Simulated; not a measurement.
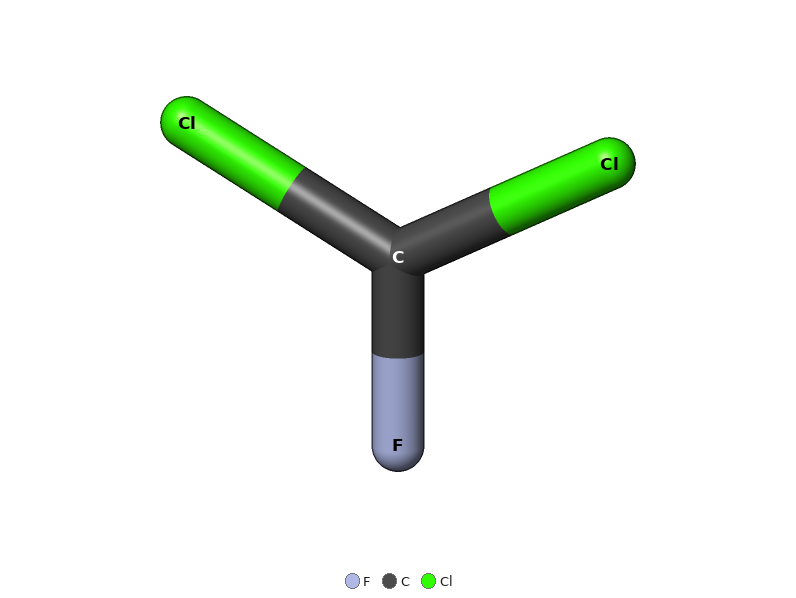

Charge +1, singlet. The geometry was computed by an optimisation with PBE0-D4/def2-TZVP. No frequency run is at hand to confirm it as a minimum. Properties computed with RKS PBE0-D4/def2-TZVPP.

What does the calculation give?

The species is CCl₂F⁺ (`F[C+](Cl)Cl`).
- HOMO energy (Kohn–Sham orbital): −16.45 eV
- LUMO energy (Kohn–Sham orbital): −10.07 eV
- HOMO–LUMO gap: 6.38 eV

Time and hardware: the PBE0-D4/def2-TZVPP run behind this (4 atoms in its input) took 2.2 s (wall time) on 2 threads of Arm Neoverse V1. The host was shared with other jobs. The program was a development build.
